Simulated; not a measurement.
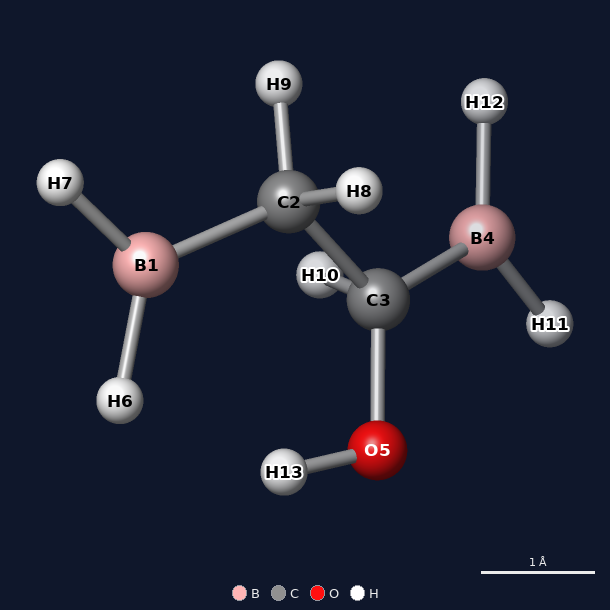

The view is orthographic, and the bar gives the scale. The geometry was computed by an optimisation with PBE-D4/def2-SVP. No frequency run is at hand to confirm it as a minimum.

Reconstruct the coordinates (Å) as seen: x to the right, y up, z towards the viewer, origin at the mean of the atomic positions.

```xyz
13
C2H8B2O
B   -1.53   0.03   1.28
C   -0.26   0.59   0.59
C    0.54  -0.28  -0.38
B    1.46   0.27  -1.45
O    0.53  -1.62  -0.09
H   -1.76  -1.18   1.33
H   -2.28   0.76   1.88
H    0.37   0.69   1.52
H   -0.34   1.63   0.23
H    0.02  -0.06  -1.52
H    2.06  -0.49  -2.18
H    1.48   1.48  -1.61
H   -0.30  -1.81   0.40
```

Timing: the calculation behind this (13 atoms in its input) needed 20 s (wall time) on 4 threads of Arm Neoverse V2. The host was shared, so the time is rough. The program was a development build.
